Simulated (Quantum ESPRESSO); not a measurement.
# The band structure of BaBrF

A single layer of BaBrF with a hexagonal cell, 2.7 Å from its lowest to its highest nuclei, with a = 4.446 Å in the plane. The plot shows bands computed with PBE in Quantum ESPRESSO (a plane-wave cutoff of 1034 eV). Dots are the computed points. Zero is the top of the valence band.

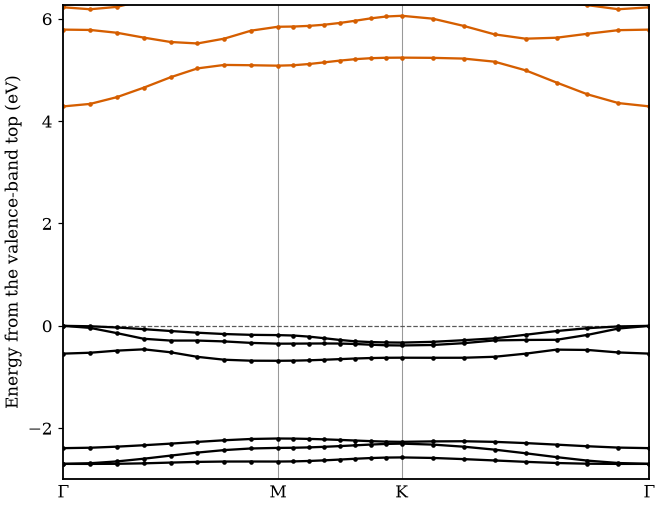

Both band edges lie at Γ on this path. The smallest gap on the path, 4.29 eV, is a vertical one to within 0.01 eV. The uppermost set of filled bands, three in number, spans 0.7 eV on these lines. A gap of 1.5 eV parts them from the next set. PBE as a rule gives too small a gap, so the measured one is probably larger. Spin–orbit coupling isn't included.

| point | highest filled (eV) | lowest empty (eV) | difference (eV) |
| --- | --- | --- | --- |
| Γ | 0.00 | 4.29 | 4.29 |
| M | −0.18 | 5.08 | 5.26 |
| K | −0.33 | 5.24 | 5.57 |

Measured cost of this study's runs, whether or not they are used above (Quantum ESPRESSO's pw.x, PBE, BaBrF, 3 atoms, cutoff 76 Ry), all on 4 MPI ranks of Arm Neoverse V1, shared host:

| run | k-mesh | wall time |
| --- | --- | --- |
| SCF | 9×9×1 | 31 s |
| bands at fixed density | – | 31 s |

Each time is that of one step. Some steps read the files of earlier runs, which need not all be listed here.

[This study's Quantum ESPRESSO runs used version 7.5.]
